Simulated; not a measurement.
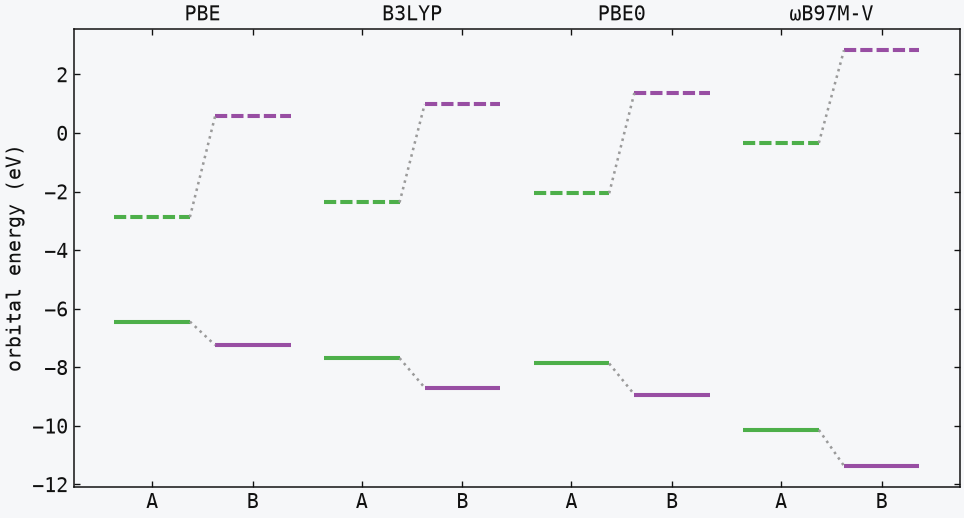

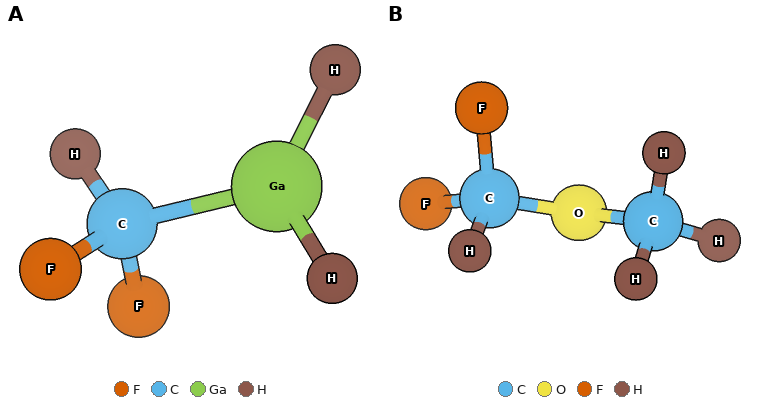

One change: A, CH₃F₂Ga (SMILES F[CH](F)[GaH2]), becomes B, C₂H₄F₂O (SMILES COC(F)F). GaH₂ on C is replaced by CH₃O (bound through O). HOMO (solid) and LUMO (dashed) computed in def2-TZVPP at PBE0-D4/def2-TZVP geometries, both minima by their frequencies, gas phase. Empty levels above zero depend strongly on the basis.

### What does the change do to HOMO and LUMO?

PBE: the HOMO falls by 0.80 eV, the LUMO rises by 3.44 eV, and the separation goes from 3.57 to 7.81 eV. B3LYP: the HOMO falls by 1.01 eV, the LUMO rises by 3.36 eV, and the separation goes from 5.32 to 9.68 eV. PBE0: the HOMO falls by 1.06 eV, the LUMO rises by 3.42 eV, and the separation goes from 5.82 to 10.30 eV. ωB97M-V: the HOMO falls by 1.23 eV, the LUMO rises by 3.17 eV, and the separation goes from 9.80 to 14.20 eV.

### Do the functionals agree on the effect?

They agree on the direction for both levels; the HOMO shift lies between −1.23 and −0.80 eV and the LUMO shift between 3.17 and 3.44 eV, while the separations themselves differ by up to 6.4 eV between functionals.

Note: one conformer of each flexible molecule.
